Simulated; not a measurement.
# Moving the knobs of a GW run on SnS2 (2H monolayer)

A base run on SnS2 (2H monolayer), then changed inputs.

Program: an electronic-structure code. Level of theory: G0W0 on PBE, plane waves, PAW; PAW set soft_1. Results are calculated unless marked as measured.

In doubt: GW ran without a cut-off Coulomb interaction for the vacuum (step 4), so the values of those runs are not to be relied on.

### Step 1. The starting structure

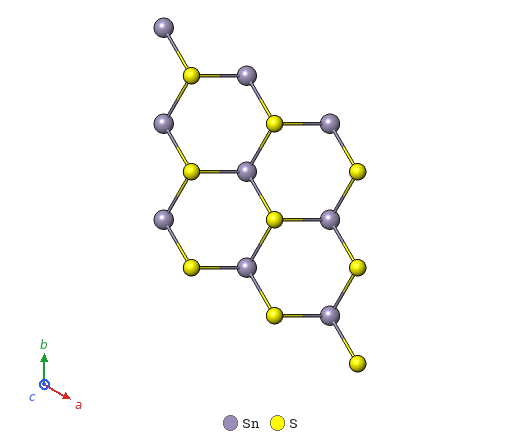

The starting structure, seen from above (tin purple, sulfur yellow). 3×3×1 cells are drawn.

The cell holds 3 atoms: 1 Sn and 2 S. Its edges and angles: a = 3.614 Å, b = 3.614 Å, c = 29.700 Å, α = 90.0°, β = 90.0°, γ = 120.0°. Vacuum lies along c.

As a file:

```cif
data_structure
_symmetry_space_group_name_H-M 'P 1'
_symmetry_Int_Tables_number 1
_cell_length_a 3.6144
_cell_length_b 3.6144
_cell_length_c 29.7000
_cell_angle_alpha 90.000
_cell_angle_beta 90.000
_cell_angle_gamma 120.000
_cell_volume 336.02
loop_
_atom_site_label
_atom_site_type_symbol
_atom_site_fract_x
_atom_site_fract_y
_atom_site_fract_z
_atom_site_occupancy
Sn1 Sn 0.33333 0.66667 0.50000 1
S2 S 0.66667 0.33333 0.55441 1
S3 S 0.66667 0.33333 0.44559 1
```

The structure was relaxed with PBE. The runs that relaxed it are not among those shown. The Coulomb interaction is cut off across the vacuum.

### Step 2. The base run: 3×3×1 mesh, 302 empty bands, screening to 54 eV, PAW set soft_1 files

Now the one-shot GW correction: screening in the RPA, then the self-energy of the levels asked for. This step takes PAW set soft_1 files.

File input.yaml:

```yaml
crystal:
  lattice:
    - [3.614401902, 0.0, 0.0]
    - [-1.807200951, 3.1301638666, 0.0]
    - [0.0, 0.0, 29.7]
  atoms:
    - { symbol: Sn, position: [0.3333333333, 0.6666666667, 0.5] }
    - { symbol: S, position: [0.6666666667, 0.3333333333, 0.5544052191] }
    - { symbol: S, position: [0.6666666667, 0.3333333333, 0.4455947809] }
  periodic: [true, true, false]
kpoints:
  mp_grid: { grid: [3, 3, 1] }
hamiltonian:
  xc: pbe
  pseudopotentials: { kind: paw, paw: { folder: soft_1 } }
scf:
  occupations: { method: fixed }
gw:
  n_empty_bands: 302
  ecut_chi: 54.0
  qp_bands: [v2, c2]
  qp_kpoints: band_edges
  screening: { model: contour_deformation }
```

Started as:

```
dft run input.yaml --threads 4 --pin off --max-ram 17510MiB --backend cpu --events-out ev --progress --plain --runs-dir out
```

Numbers of over 12 decimals in the logs are rounded to 6 here.

Log:

```text
Engine: dft, aarch64-unknown-linux-gnu
Pseudopotentials: kind: paw
Pseudopotential: Sn, paw, valence charge 14, recommended cutoff 420 eV (normal), soft_1/Sn.paw
Pseudopotential: S, paw, valence charge 6, recommended cutoff 420 eV (normal), soft_1/S.paw
Functional definition: PBE
  parameter kappa = 0.804
  parameter beta = 0.066725
  exchange = pbe_x(kappa = kappa, mu = beta*pi^2/3)
  correlation = pbe_c(beta = beta)
Crystal: 3 atoms, lattice volume = 336.016 Å³
Basis set: ecut = 420 eV, 6435 PW (Γ)
Bands: 17, of which v1, the nominal top of the filled ones, is band 13 counted from 1 (12 counted from 0)
Symmetry: 12 space group operations
Space group: P-6m2 (ITA 187), of the structure as read, at distance tolerance 7.0e-5 Å
k-points: 3 of 9 (time reversal used)
Non-local potential: Sn, projectors of the file, l = 0: 2, l = 1: 2, l = 2: 2, l = 3: 1
Non-local potential: S, projectors of the file, l = 0: 2, l = 1: 2, l = 2: 1
PAW form: soft (Blöchl's): semilocal exchange-correlation on the pseudo side does not see the compensation charge
PAW one-centre angular grid: Sn, 590 points (default); XC on 64 Gauss nodes
PAW one-centre angular grid: S, 110 points (default); XC on 64 Gauss nodes
Initial density: superposition of atomic densities (neutral atoms: chi_scale 0, normalization atom)
Initial wavefunctions: pseudopotential atomic-orbital guess
Functional: x = pbe(κ = 0.804, μ = 0.219515), c = pbe(β = 0.066725)
SCF iter   1: F=—  HF=-7829.028632 eV  |F-HF|=—  |Δ(HF+E_count)|=         —  Δρ=1.98e-2  dr2=2.57e0  ethr=3.10e-3  ⟨swp⟩=7.7  Hψ=311  notcnv=0  defer=6
preconditioner: auto → none  [insulator: Δε(μ)=1.445 eV  Ē_g=15.086 eV  n_scr=16 (ndim 8)  ℏωp=10.3 eV  f_vac=0.756  ε∞_Penn≈1.5]
SCF iter   2: F=—  HF=-7828.516792 eV  |F-HF|=—  |Δ(HF+E_count)|=   5.12e-1  Δρ=1.06e-2  dr2=9.67e-1  ethr=3.10e-3  ⟨swp⟩=4.7  Hψ=179  notcnv=0  defer=6
SCF iter   3: F=—  HF=-7828.302361 eV  |F-HF|=—  |Δ(HF+E_count)|=   2.14e-1  Δρ=5.01e-3  dr2=8.89e-2  ethr=3.10e-3  ⟨swp⟩=4.3  Hψ=117  notcnv=0  defer=6
SCF iter   4: F=—  HF=-7828.294229 eV  |F-HF|=—  |Δ(HF+E_count)|=   8.13e-3  Δρ=2.05e-3  dr2=8.94e-3  ethr=3.42e-4  ⟨swp⟩=3.0  Hψ=94  notcnv=0  defer=6
SCF iter   5: F=—  HF=-7828.295228 eV  |F-HF|=—  |Δ(HF+E_count)|=   9.99e-4  Δρ=2.58e-4  dr2=2.27e-4  ethr=3.44e-5  ⟨swp⟩=3.7  Hψ=110  notcnv=0  defer=6
SCF iter   6: F=—  HF=-7828.295318 eV  |F-HF|=—  |Δ(HF+E_count)|=   9.07e-5  Δρ=7.36e-5  dr2=9.43e-6  ethr=8.74e-7  ⟨swp⟩=3.0  Hψ=111  notcnv=0  defer=6
SCF iter   7: F=—  HF=-7828.295321 eV  |F-HF|=—  |Δ(HF+E_count)|=   2.78e-6  Δρ=2.30e-5  dr2=1.37e-6  ethr=3.63e-8  ⟨swp⟩=3.0  Hψ=110  notcnv=0  defer=6
SCF iter   8: F=—  HF=-7828.295320 eV  |F-HF|=—  |Δ(HF+E_count)|=   8.21e-7  Δρ=6.10e-6  dr2=1.01e-7  ethr=3.85e-10  ⟨swp⟩=12.0  Hψ=416  notcnv=0
SCF iter   9: F=-7828.295320 eV  HF=-7828.295320 eV  |F-HF|=2.42e-9  |Δ(HF+E_count)|=   5.83e-8  Δρ=9.01e-7  dr2=4.24e-9  ethr=3.85e-10  ⟨swp⟩=2.0  Hψ=102  notcnv=0
SCF 1 converged in 9 iterations: F = -7828.295320 eV  dr2 = 4.24e-9
[...]
NSCF: frozen V_eff on 3 k-points
G₀W₀ screening: q 1/3
[... further progress lines ...]
NSCF: frozen V_eff on 1 k-points
SCF converged after 9 iterations
Free energy (F): -7828.295320 eV
Harris-Foulkes:  -7828.295320 eV  (|F-HF|=2.42e-9)
Internal energy: -7828.295320 eV  (E = F + TS)
E sigma→0 (E₀):  -7828.295320 eV
Fermi energy:    -6.329360 eV
--- Per-component energies (eV) ---
  E_band       = -460.505308
  E_kinetic    = 378.904530
  E_local      = -33894.915733  (includes V_loc(G=0)·N_el)
  E_nonlocal   = 214.068518
  E_hartree    = 16715.400599
  E_xc         = -301.693169
  E_vxc        = -243.156446  (∫ρ·V_xc dr)
  E_paw        = -5588.837671  (= ΣΔE_a)
  E_vpaw       = -346.202121  (= ΣTr[D̂ρ^β])
  E_aug_tail   = 0.000295  (compensation charges beyond the density's cutoff)
  E_ewald      = 14648.777310
  E_smearing   = -0.000000  (= −TS)
  E_closure    = -0.000000  (closes the sum)
  Σ components = -7828.295320   (vs F -7828.295320, Δ=0.00e0)
--- Band table (eV) ---
  k-point 0: bands = [... 9 lower, -7.1137, -7.1137, -6.3294, -6.3294, -5.2915, -1.8048, -1.3763, -1.3763]
  k-point 1: bands = [... 9 lower, -9.4920, -8.2888, -6.9327, -6.8125, -5.0426, -3.1624, -1.0772, -0.6238]
  k-point 2: bands = [... 9 lower, -9.8800, -9.5030, -8.4932, -6.5036, -4.7413, -3.4237, 0.3091, 0.5530]
--- G₀W₀: contour deformation, 6 samples at zero and on the imaginary axis and 1 off it, 9 q-points, 302 empty bands' worth ---
  eigenvalues of the whole cell's RPA ε∞ on this k-mesh (on a slab, of 1 + 4πα/V) = 1.1671, 4.7169, 4.7169; static W/v taken at q = 0 is 0.423762
  gw.qp_kpoints: band_edges: 3 of 3 stored k-points solved, in 1 pass; an edge of the gap read off the rows below is read off those points alone
    ik  band        ε_KS         Σx   Σc(E_QP)       V_xc       Z   E_QP_lin       E_QP  E_QP is
     0    12     -6.3294   -18.3109     2.3603   -15.7927  0.6885    -6.4882    -6.4872  root
     0    13     -6.3294   -18.3109     2.3603   -15.7927  0.6885    -6.4882    -6.4872  root
     0    14     -5.2915   -10.6770    -3.2918   -14.5148  0.7176    -4.7339    -4.7454  root
     0    15     -1.8048    -7.4672    -4.2102   -12.1806  0.7325    -1.2870    -1.3017  root
     1    12     -6.9327   -17.3332     2.5230   -14.5805  0.6838    -7.1647    -7.1624  root
     1    13     -6.8125   -18.1074     2.4408   -15.4939  0.6832    -6.9866    -6.9853  root
     1    14     -5.0426   -10.8898    -3.2333   -14.7176  0.7155    -4.4341    -4.4481  root
     1    15     -3.1624    -7.9033    -3.9144   -12.2035  0.7232    -2.7701    -2.7766  root
     2    12     -8.4932   -16.8463     2.7699   -13.8813  0.6268    -8.6914    -8.6883  root
     2    13     -6.5036   -17.8887     2.4498   -15.2311  0.6877    -6.7132    -6.7115  root
     2    14     -4.7413   -11.3143    -3.1151   -15.0509  0.7109    -4.1035    -4.1198  root
     2    15     -3.4237    -8.1422    -3.7172   -12.2688  0.7156    -3.0068    -3.0143  root
```

It took 30 s on 4 threads of Arm Neoverse V1, shared host; peak memory 2 GiB; 1.8 min of CPU time.

Reading the cycles: dr2 is the Hartree energy of the density residual (eV), the measure of convergence; HF is the Harris–Foulkes estimate of the energy, which meets the free energy F at convergence.

This step gave:

```
bands summed                                 : 315
plane waves in the screening matrix          : 299
q-points in the mesh                         : 9
G0W0 gap on the mesh                         : 1.742 eV
k of the valence top                         : 0, 0, 0
k of the conduction bottom                   : 0, 0, 0
starting gap on the mesh                     : 1.038 eV
Z at the valence top                         : 0.6885
Z at the conduction bottom                   : 0.7176
least direct G0W0 gap on the computed points : 1.742 eV
```

The gap on the mesh goes from 1.04 eV to 1.74 eV, a correction of +0.70 eV. Between the two edge states, bare exchange in place of the xc potential would open the gap by 6.36 eV, and correlation takes back 5.65 eV.

### Step 3. Variant: taller cell

The cell differs from the one that the last finished run ended in (c 29.700 → 41.700 Å).

input.yaml, the sections that differ from step 2:

```yaml
crystal:
  lattice:
    - [3.614401902, 0.0, 0.0]
    - [-1.807200951, 3.1301638666, 0.0]
    - [0.0, 0.0, 41.7]
  atoms:
    - { symbol: Sn, position: [0.3333333333, 0.6666666667, 0.5] }
    - { symbol: S, position: [0.6666666667, 0.3333333333, 0.5387490409] }
    - { symbol: S, position: [0.6666666667, 0.3333333333, 0.4612509591] }
  periodic: [true, true, false]
gw:
  n_empty_bands: 425
  ecut_chi: 54.0
  qp_bands: [v2, c2]
  qp_kpoints: band_edges
  screening: { model: contour_deformation }
# kpoints, hamiltonian, scf: as in step 2
```

Log:

```text
[...]
Crystal: 3 atoms, lattice volume = 471.780 Å³
Basis set: ecut = 420 eV, 9103 PW (Γ)
Bands: 17, of which v1, the nominal top of the filled ones, is band 13 counted from 1 (12 counted from 0)
Symmetry: 12 space group operations
[...]
k-points: 3 of 9 (time reversal used)
[...]
SCF iter   1: F=—  HF=-7829.031255 eV  |F-HF|=—  |Δ(HF+E_count)|=         —  Δρ=1.67e-2  dr2=2.58e0  ethr=3.10e-3  ⟨swp⟩=7.7  Hψ=314  notcnv=0  defer=6
[...]
SCF iter   8: F=-7828.295338 eV  HF=-7828.295338 eV  |F-HF|=4.65e-8  |Δ(HF+E_count)|=   2.12e-7  Δρ=2.63e-6  dr2=5.56e-8  ethr=3.85e-10  ⟨swp⟩=14.7  Hψ=303  notcnv=0
SCF 1 converged in 8 iterations: F = -7828.295338 eV  dr2 = 5.56e-8
[...]
NSCF: frozen V_eff on 3 k-points
G₀W₀ screening: q 1/3
[... further progress lines ...]
[...]
SCF converged after 8 iterations
Free energy (F): -7828.295338 eV
[...]
Internal energy: -7828.295338 eV  (E = F + TS)
E sigma→0 (E₀):  -7828.295338 eV
Fermi energy:    -6.329646 eV
[...]
--- Band table (eV) ---
  k-point 0: bands = [... 9 lower, -7.1140, -7.1140, -6.3296, -6.3296, -5.2918, -1.8051, -1.3766, -1.3766]
  k-point 1: bands = [... 9 lower, -9.4923, -8.2891, -6.9330, -6.8128, -5.0429, -3.1627, -1.0774, -0.6241]
  k-point 2: bands = [... 9 lower, -9.8803, -9.5032, -8.4935, -6.5038, -4.7415, -3.4239, 0.3089, 0.5527]
[...]
bands read: the sum over 438 bands ends inside a degenerate multiplet in 1 slot, whose members it reads at an even weight; the widest, k=0: bands 438 to 439 (counted from 1) at 1/2 each
[...]
0    12     -6.3296   -18.3109     2.3587   -15.7927  0.6885    -6.4901    -6.4892  root
     0    13     -6.3296   -18.3109     2.3587   -15.7927  0.6885    -6.4901    -6.4892  root
     0    14     -5.2918   -10.6771    -3.2923   -14.5149  0.7177    -4.7353    -4.7462  root
     0    15     -1.8051    -7.4673    -4.2353   -12.1807  0.7180    -1.3144    -1.3270  root
     1    12     -6.9330   -17.3332     2.5235   -14.5805  0.6838    -7.1646    -7.1622  root
     1    13     -6.8128   -18.1075     2.4389   -15.4939  0.6832    -6.9888    -6.9875  root
     1    14     -5.0429   -10.8898    -3.2348   -14.7176  0.7155    -4.4362    -4.4499  root
     1    15     -3.1627    -7.9034    -3.9184   -12.2036  0.7224    -2.7737    -2.7809  root
     2    12     -8.4935   -16.8464     2.7818   -13.8813  0.6150    -8.6799    -8.6767  root
     2    13     -6.5038   -17.8888     2.4506   -15.2311  0.6877    -6.7126    -6.7109  root
     2    14     -4.7415   -11.3144    -3.1163   -15.0510  0.7109    -4.1058    -4.1213  root
     2    15     -3.4239    -8.1422    -3.7209   -12.2689  0.7144    -3.0115    -3.0182  root
```

Wall time 76 s (4 threads); peak memory 3.4 GiB; 4.8 min of CPU time.

The G0W0 gap on the mesh is 1.743 eV.

Against the base:

| setting | base | variant |
| --- | --- | --- |
| empty bands | 302 | 425 |
| cell height (Å) | 29.7 | 41.7 |

| quantity | variant | base |
| --- | --- | --- |
| starting gap on the mesh | 1.038 | 1.038 |
| G0W0 gap on the mesh | 1.743 | 1.742 |
| least direct G0W0 gap on the computed points | 1.743 | 1.742 |
| Z at the valence top | 0.689 | 0.689 |
| Z at the conduction bottom | 0.718 | 0.718 |

### Step 4. Variant: repeated sheets, Coulomb interaction not cut

The cell differs from the one that the last finished run ended in (c 41.700 → 19.200 Å).

input.yaml, the sections that differ from step 3:

```yaml
crystal:
  lattice:
    - [3.614401902, 0.0, 0.0]
    - [-1.807200951, 3.1301638666, 0.0]
    - [0.0, 0.0, 19.2]
  atoms:
    - { symbol: Sn, position: [0.3333333333, 0.6666666667, 0.5] }
    - { symbol: S, position: [0.6666666667, 0.3333333333, 0.5841580733] }
    - { symbol: S, position: [0.6666666667, 0.3333333333, 0.4158419267] }
  periodic: [true, true, true]
gw:
  n_empty_bands: 195
  ecut_chi: 54.0
  qp_bands: [v2, c2]
  qp_kpoints: band_edges
  screening: { model: contour_deformation }
# kpoints, hamiltonian, scf: as in step 3
```

Log:

```text
[...]
Crystal: 3 atoms, lattice volume = 217.222 Å³
Basis set: ecut = 420 eV, 4193 PW (Γ)
Bands: 17, of which v1, the nominal top of the filled ones, is band 13 counted from 1 (12 counted from 0)
Symmetry: 12 space group operations
[...]
k-points: 3 of 9 (time reversal used)
[...]
SCF iter   1: F=—  HF=-7829.030292 eV  |F-HF|=—  |Δ(HF+E_count)|=         —  Δρ=2.46e-2  dr2=2.59e0  ethr=3.10e-3  ⟨swp⟩=5.7  Hψ=265  notcnv=0  defer=6
[...]
SCF iter   8: F=-7828.295401 eV  HF=-7828.295401 eV  |F-HF|=2.00e-9  |Δ(HF+E_count)|=   2.02e-8  Δρ=2.34e-6  dr2=7.87e-9  ethr=3.85e-10  ⟨swp⟩=8.0  Hψ=269  notcnv=0
SCF 1 converged in 8 iterations: F = -7828.295401 eV  dr2 = 7.87e-9
[...]
G₀W₀ screening: q 1/3
[... further progress lines ...]
[...]
SCF converged after 8 iterations
Free energy (F): -7828.295401 eV
[...]
Internal energy: -7828.295401 eV  (E = F + TS)
E sigma→0 (E₀):  -7828.295401 eV
Fermi energy:    -2.159134 eV
[...]
--- Band table (eV) ---
  k-point 0: bands = [... 9 lower, -2.9435, -2.9435, -2.1591, -2.1591, -1.1213, 2.3654, 2.7939, 2.7939]
  k-point 1: bands = [... 9 lower, -5.3218, -4.1186, -2.7625, -2.6423, -0.8724, 1.0078, 3.0930, 3.5464]
  k-point 2: bands = [... 9 lower, -5.7098, -5.3328, -4.3230, -2.3334, -0.5711, 0.7465, 4.4793, 4.7232]
[...]
0    12     -2.1591   -18.3642     2.4426   -15.7927  0.6909    -2.2886    -2.2880  root
     0    13     -2.1591   -18.3642     2.4426   -15.7927  0.6909    -2.2886    -2.2880  root
     0    14     -1.1213   -10.5807    -3.3486   -14.5148  0.7202    -0.5235    -0.5358  root
     0    15      2.3654    -7.4647    -4.2374   -12.1846  0.7338     2.8606     2.8479  root
     1    12     -2.7625   -17.4835     2.6464   -14.5804  0.6860    -3.0220    -3.0192  root
     1    13     -2.6423   -18.1850     2.5320   -15.4939  0.6855    -2.8025    -2.8015  root
     1    14     -0.8724   -10.8035    -3.2859   -14.7176  0.7181    -0.2296    -0.2441  root
     1    15      1.0078    -7.8331    -3.9640   -12.2035  0.7258     1.4210     1.4141  root
     2    12     -4.3230   -16.9596     2.8758   -13.8813  0.6280    -4.5286    -4.5254  root
     2    13     -2.3334   -18.0147     2.5641   -15.2311  0.6900    -2.5546    -2.5528  root
     2    14     -0.5711   -11.2052    -3.1788   -15.0509  0.7134     0.1135     0.0958  root
     2    15      0.7465    -8.0360    -3.7822   -12.2688  0.7181     1.2056     1.1971  root
```

It took 9.6 s on 4 threads; peak memory 1 GiB; 33 s of CPU time.

Against the base:

| setting | base | variant |
| --- | --- | --- |
| empty bands | 302 | 195 |
| cell height (Å) | 29.7 | 19.2 |
| Coulomb cut-off | across the vacuum | none |

| quantity | variant | base |
| --- | --- | --- |
| starting gap on the mesh | 1.038 | 1.038 |
| G0W0 gap on the mesh | 1.752 | 1.742 |
| least direct G0W0 gap on the computed points | 1.752 | 1.742 |
| Z at the valence top | 0.691 | 0.689 |
| Z at the conduction bottom | 0.720 | 0.718 |

### Step 5. Results

| Property | Result |
| --- | --- |
| base | 1.74 eV, 30 s |
| taller cell | 1.74 eV, 76 s |
| repeated sheets, Coulomb interaction not cut | 1.75 eV, 9.6 s |

Taller cell: the gap moves by +0.001 eV and the time by a factor of 2.6. The variant differs from the base in empty bands and cell height together, so the change can't be laid to one of them. Repeated sheets, Coulomb interaction not cut: the gap moves by +0.01 eV and the time by a factor of 0.32; such settings are too crude to quote. The variant differs from the base in empty bands, cell height and Coulomb cut-off together, so the change can't be laid to one of them. All runs here use a coarse mesh and modest cutoffs; they test settings and are not final values. Mesh or cutoff lie under what a gap needs, so these runs test behaviour and cost; their gaps are not to be quoted. The mesh in the plane is coarse for a sheet; gap and any exciton binding can still move on denser ones. The many-body steps are scalar-relativistic: spin-orbit coupling is not in them.

[Paths, hosts, dates, memory and timing lines, banners, echoed tables and standing remarks are left out of the program output.]

[Logs are printed without paths, hosts, clocks, repeated set-up lines and the standing remarks that a program may print on its own settings, such as how far it seeks lower states.]

[Runs of the session that timed out or met a known fault of the program may be left out.]

[Cells called generated may have been cut or substituted from an entry of the Crystallography Open Database or the Materials Project.]

[Hosts, paths, dates, database ids (printed as entryN), source tags and the programs' standing remarks are cut or masked in the printed files.]
